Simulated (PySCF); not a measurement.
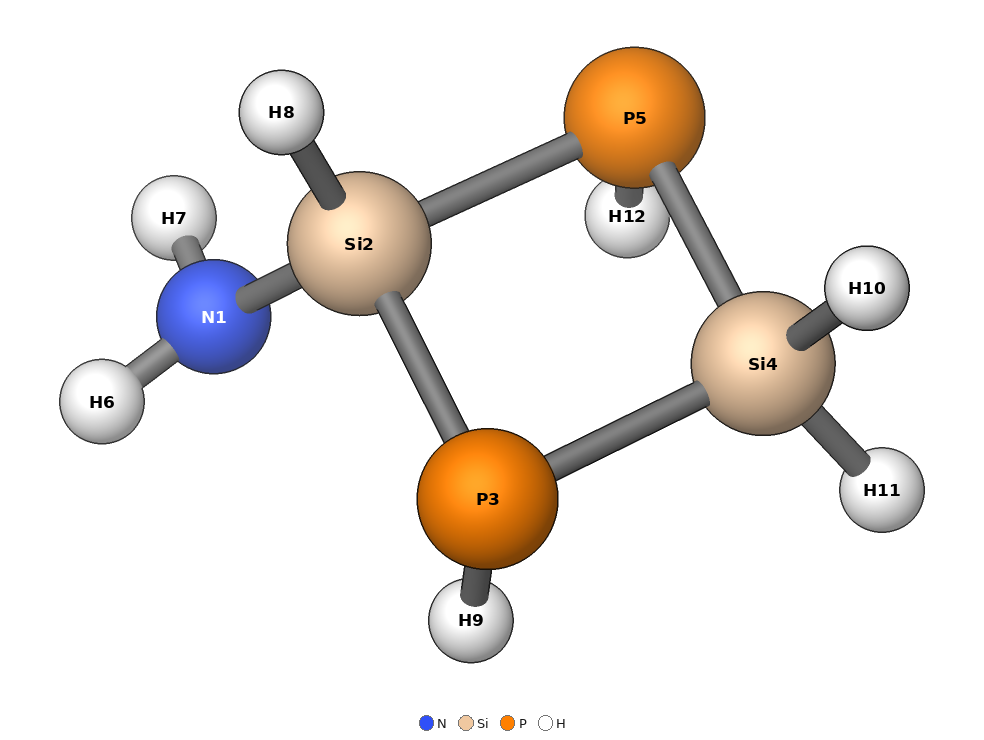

The geometry was computed by an optimisation with GFN2-xTB. No frequency run is at hand to confirm it as a minimum. Properties computed with B3LYP/pcJ-1 indirect spin-spin coupling, non-relativistic, gas phase (PySCF 2.14.0). Isotopes: 1H, 15N, 31P, 29Si.

Give the spin–spin coupling constants of these pairs, with the number of bonds between them: Si2/H8, P3/H11, N1/Si4, P5/H9.

```tsv
pair	bonds apart	J (Hz)
Si2, H8	1	−233.8
P3, H11	2	2.6
N1, Si4	3	0.9
P5, H9	3	−2.0
```

The geometry is semi-empirical. Around P, Si such bond lengths and angles can be off by a tenth of an ångström or more and by several degrees, and values that hang on the shape move with them.

Time and hardware: the B3LYP/pcJ-1 indirect spin-spin coupling run behind this (12 atoms in its input) needed 96 s on one thread (processor not recorded).
